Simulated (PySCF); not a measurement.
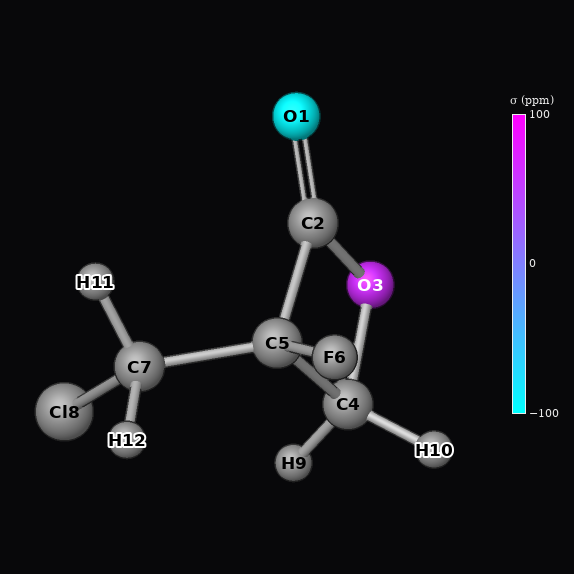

Atoms are coloured by their isotropic NMR shieldings (O only, the others grey). Geometry: an image of a reaction path computed with GFN2-xTB, not a minimum. Level of theory: GIAO PBE0/pcSseg-1 NMR shielding, non-relativistic, gas phase (PySCF 2.14.0).

List the isotropic NMR shieldings of the O atoms.

```tsv
atom	σ (ppm)
O1	−95.6
O3	63.4
```

Timing: the PBE0/pcSseg-1 NMR shielding run behind this (12 atoms in its input) took 54 s of wall time on one thread (processor not recorded).
